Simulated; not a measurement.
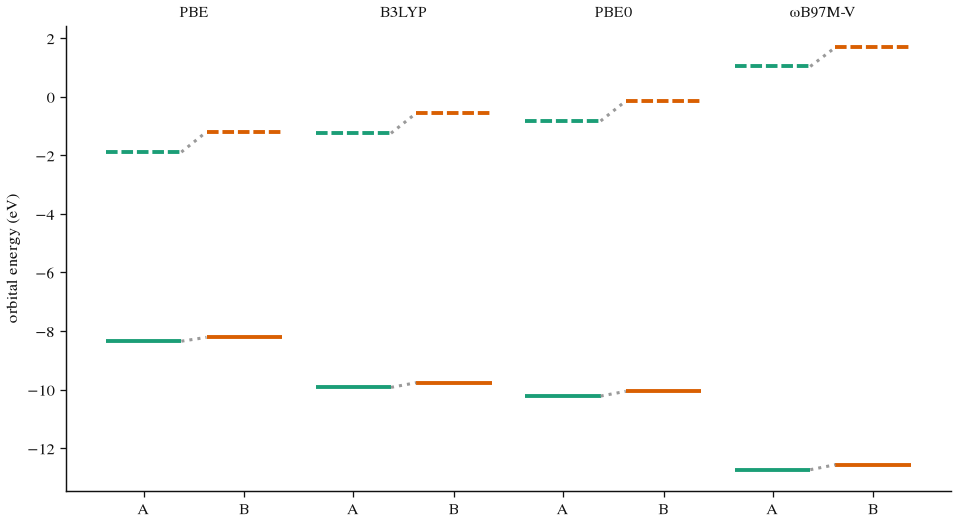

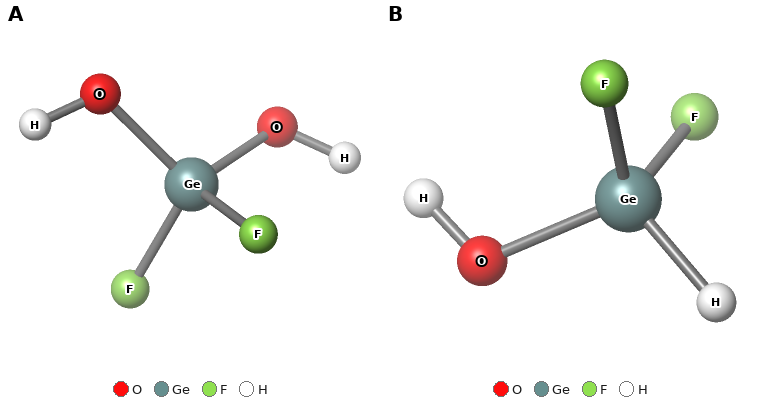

One change: A, GeH₂O₂F₂ (SMILES [OH][Ge]([OH])([F])[F]), becomes B, GeH₂OF₂ (SMILES [OH][GeH]([F])[F]). OH on Ge is replaced by H. HOMO (solid) and LUMO (dashed) computed in def2-TZVPP at PBE0-D4/def2-TZVP geometries, both minima by their frequencies, gas phase. Empty levels above zero depend strongly on the basis.

Question: What does the change do to HOMO and LUMO?

Answer: PBE: the HOMO rises by 0.13 eV, the LUMO rises by 0.69 eV, and the separation goes from 6.46 to 7.02 eV. B3LYP: the HOMO rises by 0.16 eV, the LUMO rises by 0.68 eV, and the separation goes from 8.68 to 9.20 eV. PBE0: the HOMO rises by 0.16 eV, the LUMO rises by 0.68 eV, and the separation goes from 9.39 to 9.91 eV. ωB97M-V: the HOMO rises by 0.17 eV, the LUMO rises by 0.65 eV, and the separation goes from 13.77 to 14.25 eV.

Question: Do the functionals agree on the effect?

Answer: They agree on the direction for both levels; the HOMO shift lies between 0.13 and 0.17 eV and the LUMO shift between 0.65 and 0.69 eV, while the separations themselves differ by up to 7.3 eV between functionals.
